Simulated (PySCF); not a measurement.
# C5H6BCl3O2Zr (Zr(C5H4B(OH)2)Cl3): what the fields show

Input

```
{"job": {"kind": "uv", "xc": "B3LYP", "basis": "def2-SVPD", "ip": false, "nstates": 10}, "charge": 0, "multiplicity": 1}
Zr    -0.014159     0.871368    -1.463163
C      0.003610    -0.325114     0.694486
B      0.204514    -1.872636     0.574766
O      1.464162    -2.309060     0.303403
O     -0.891798    -2.655896     0.748713
C     -1.242512     0.367153     0.640071
C     -0.993822     1.754987     0.672192
C      0.412240     1.942780     0.751472
C      1.021125     0.667698     0.775518
H      1.574819    -3.259075     0.208224
H     -0.765933    -3.594882     0.585484
H     -2.216533    -0.114114     0.551532
H     -1.739956     2.546649     0.619603
H      0.926830     2.903863     0.773364
H      2.090849     0.466783     0.813012
Cl     2.202819     0.885990    -2.258481
Cl    -1.047911     2.743272    -2.453036
Cl    -1.044672    -1.002836    -2.459461
```

Run with:

```sh
OMP_NUM_THREADS=1 python probes_run.py task.json out
```

Geometry: PBE0-D3(BJ)/def2-SVP; core potentials replace the inner electrons of Zr.

The calculation used B3LYP/def2-SVPD, SCF density, gas phase, scalar-relativistic core potentials on the heavy atoms in PySCF.

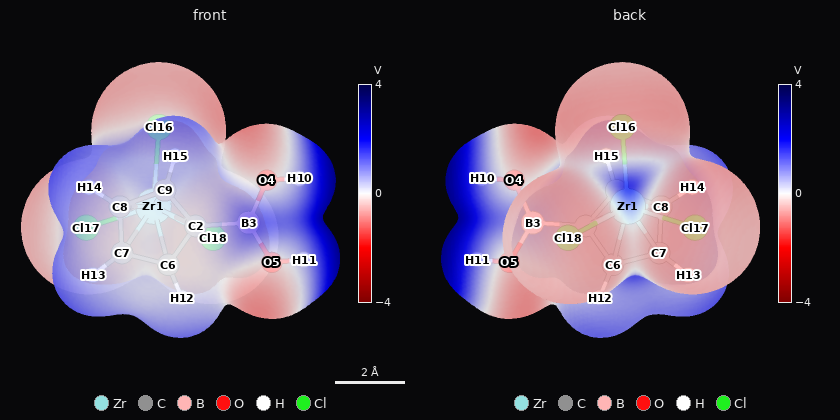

Figure 1. The molecular electrostatic potential painted on the density surface at 0.002 e/bohr³, seen from the front and from behind; red is negative and blue positive.

Question: Describe the electrostatic potential map.

Answer: The most negative region (about −0.9 V) lies over O4 and O5, the most positive (about +3.1 V) over H10 and H11.

Question: What dipole moment does the calculation give?

Answer: Its dipole moment is 4.76 D.

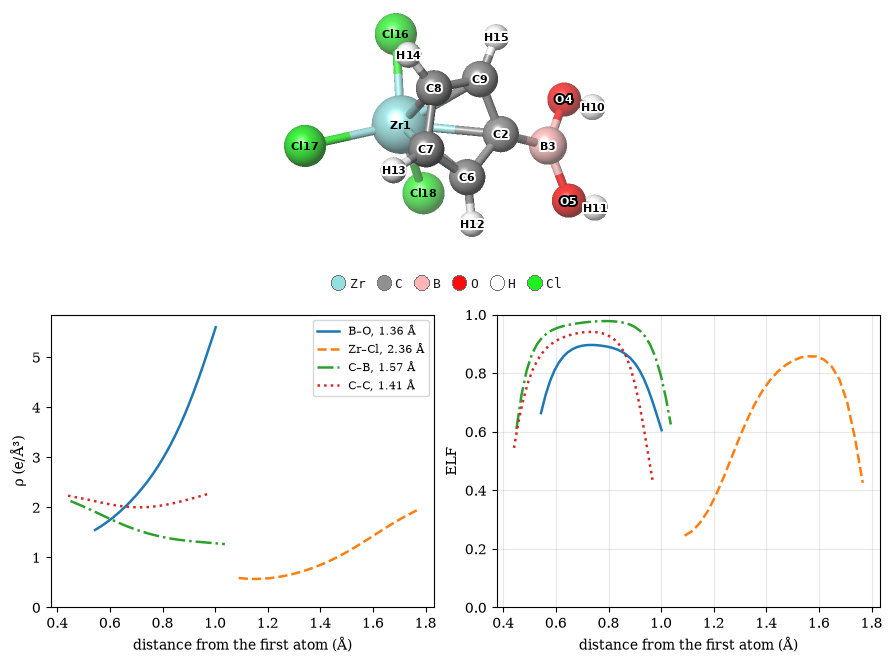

Figure 2. Electron density and ELF along straight lines between neighbouring atoms. The curves leave out the atomic cores. The structure is drawn too.

Question: What can be read from the curves?

Answer: B–O (1.36 Å): ρ at the midpoint is about 2.1 e/Å³; the ELF peaks at about 0.90 between the atoms: a polar covalent bond.
Zr–Cl (2.36 Å): ρ at the midpoint is about 0.57 e/Å³; the ELF peaks at about 0.85 in the valence shell of Cl, 0.8 Å from its nucleus, and is about 0.35 at the midpoint.
C–B (1.57 Å): ρ at the midpoint is about 1.4 e/Å³; the ELF peaks at about 1 between the atoms; a covalent bond.
C–C (1.41 Å): ρ at the midpoint is about 2 e/Å³; the ELF peaks at about 0.95 between the atoms: localised, covalent bonding.

Time and hardware: the TDDFT B3LYP/def2-SVPD run behind this (18 atoms in its input) needed 4 min on one thread of Arm Neoverse V1, with a peak memory of 1.6 GiB. The host was shared with other jobs, which can slow a run.
